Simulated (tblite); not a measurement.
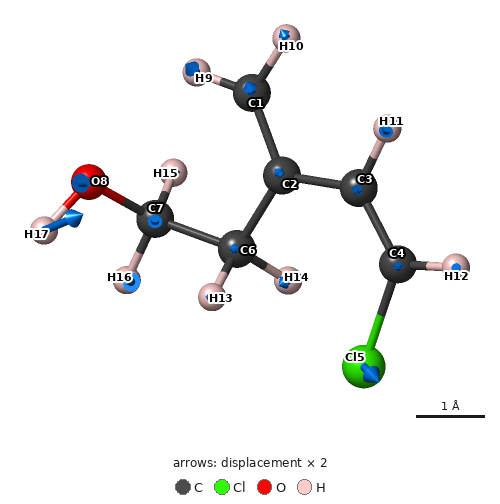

A relaxation of C6H9ClO. The starting structure is drawn; blue arrows show the displacements, 2 times their true length. The two geometries are superimposed by the best rigid fit.

The picture is a ball-and-stick view, seen at a tilt.

These are results of GFN2-xTB geometry optimisation, gas phase (tblite 0.8.0), not measurements. 

Describe the change and its energy.

H17 moves most after the best rigid fit: 0.45 Å. Largest moves by element: H 0.45 Å, O 0.27 Å, Cl 0.23 Å, C 0.12 Å. Among the contacts that change: C1–H10 1.113 → 1.077 Å, C4–Cl5 1.752 → 1.721 Å, O8–H17 0.993 → 0.964 Å, C3–C4 1.306 → 1.332 Å. Bond angles that change, for instance: C3–C2–C6 124.4° → 118.7°, O8–C7–H15 111.4° → 105.8°, C2–C3–C4 126.5° → 132.0°. Groups turn about C7–O8 by about 50°. The energy falls by 46.8 kJ/mol in 62 geometry steps.
